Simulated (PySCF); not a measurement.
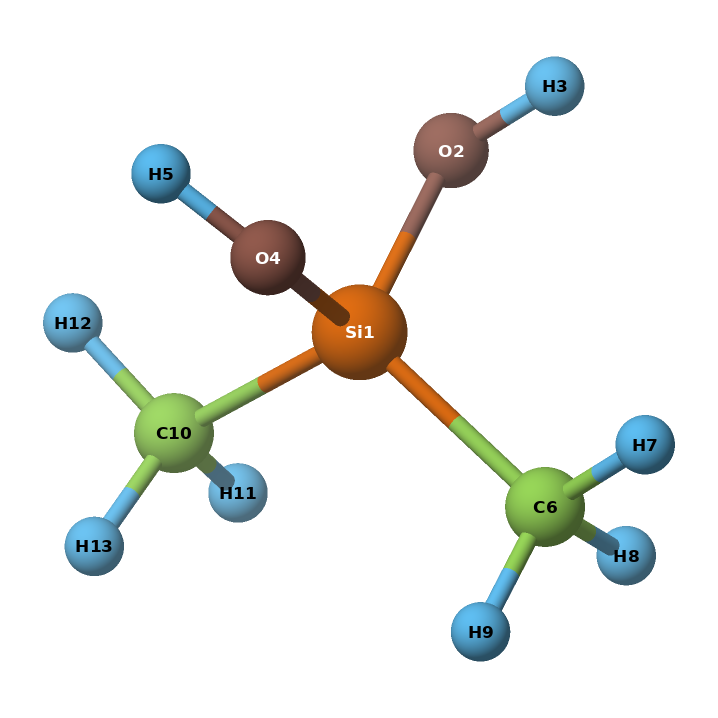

Computed geometry: PBE0-D3(BJ)/def2-SVP optimisation. No frequency run is at hand to confirm it as a minimum. Properties computed with B3LYP/pcJ-1 indirect spin-spin coupling, non-relativistic, gas phase (PySCF 2.14.0). Isotopes: 13C, 1H, 17O, 29Si.

Give the spin–spin coupling constants of these pairs, with the number of bonds between them: Si1/C6, Si1/O2, Si1/C10, Si1/O4, Si1/H8, Si1/H7, Si1/H11, Si1/H9, Si1/H13.

```csv
pair,bonds apart,J (Hz)
"Si1, C6",1,−73.4
"Si1, O2",1,−32.7
"Si1, C10",1,−72.9
"Si1, O4",1,−32.4
"Si1, H8",2,4.0
"Si1, H7",2,9.2
"Si1, H11",2,5.4
"Si1, H9",2,5.3
"Si1, H13",2,4.0
```

Time and hardware: the B3LYP/pcJ-1 indirect spin-spin coupling run behind this (13 atoms in its input) needed 52 s (wall time) on one thread of AMD EPYC, with a peak memory of 0.87 GiB. The host was shared, so the time is rough.
